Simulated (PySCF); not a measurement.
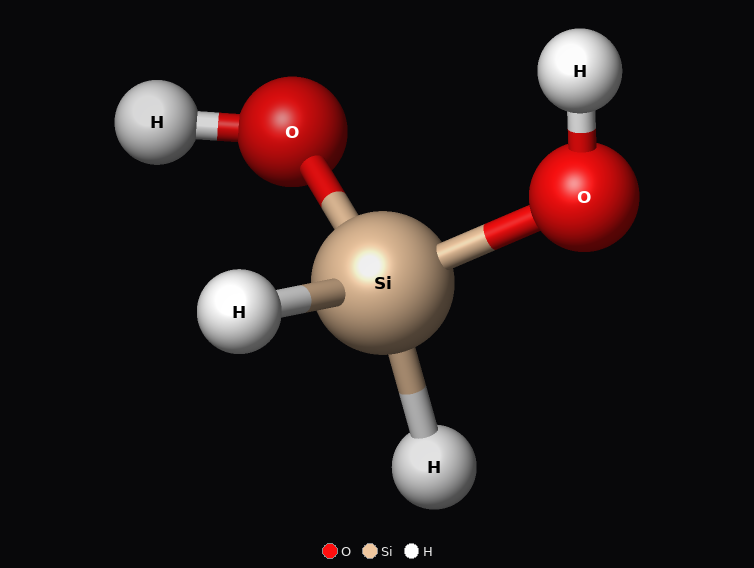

The geometry was computed by an optimisation with PBE0-D3(BJ)/def2-SVP. No frequency run is at hand to confirm it as a minimum. Properties computed with PBE0-D3(BJ)/def2-SVP, gas phase (PySCF 2.14.0).

Question: What are the rotational constants?

Answer: 22.425, 7.389, 6.043 GHz.

The PBE0-D3(BJ)/def2-SVP geometry optimisation behind this (7 atoms in its input) took 6.8 s of wall time on one thread of Intel Xeon 6975P-C, with a peak memory of 0.3 GiB. The host was shared with other jobs, which can slow a run.
